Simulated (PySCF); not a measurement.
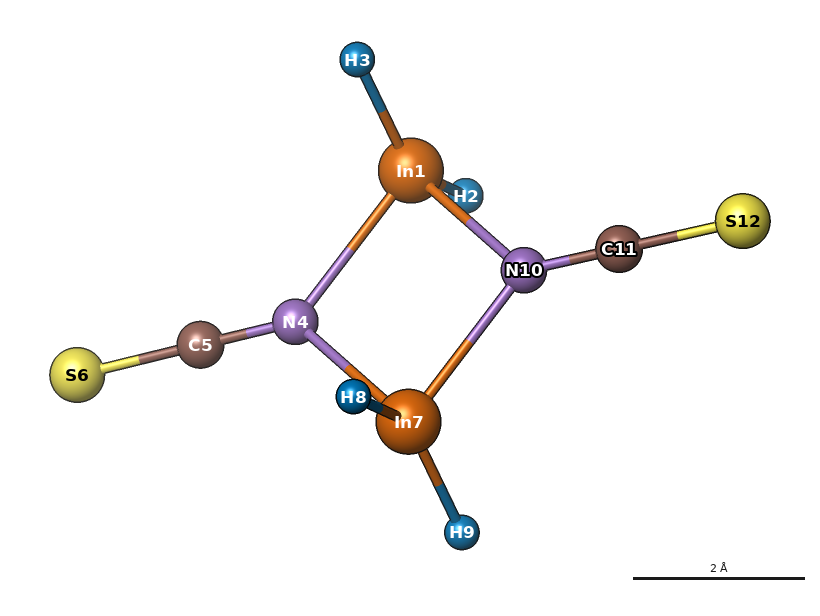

Orthographic view with a scale bar. Computed geometry: PBE0-D3(BJ)/def2-SVP optimisation. No frequency run is at hand to confirm it as a minimum.

Reconstruct the coordinates (Å) as seen: x to the right, y up, z towards the viewer, origin at the mean of the atomic positions.

```xyz
12
C2H4In2N2S2
In   0.01   1.47  -0.94
H    0.66   1.18  -2.50
H   -0.61   2.77  -0.03
N   -1.34  -0.30  -0.50
C   -2.45  -0.56  -0.90
S   -3.89  -0.92  -1.42
In  -0.01  -1.46   0.94
H   -0.66  -1.17   2.50
H    0.61  -2.76   0.02
N    1.34   0.31   0.50
C    2.45   0.56   0.90
S    3.90   0.88   1.43
```

Run time: the PBE0-D3(BJ)/def2-SVP geometry optimisation behind this (12 atoms in its input) took 6.6 min on one thread of Arm Neoverse V1, with a peak memory of 0.75 GiB. The host was shared with other jobs.
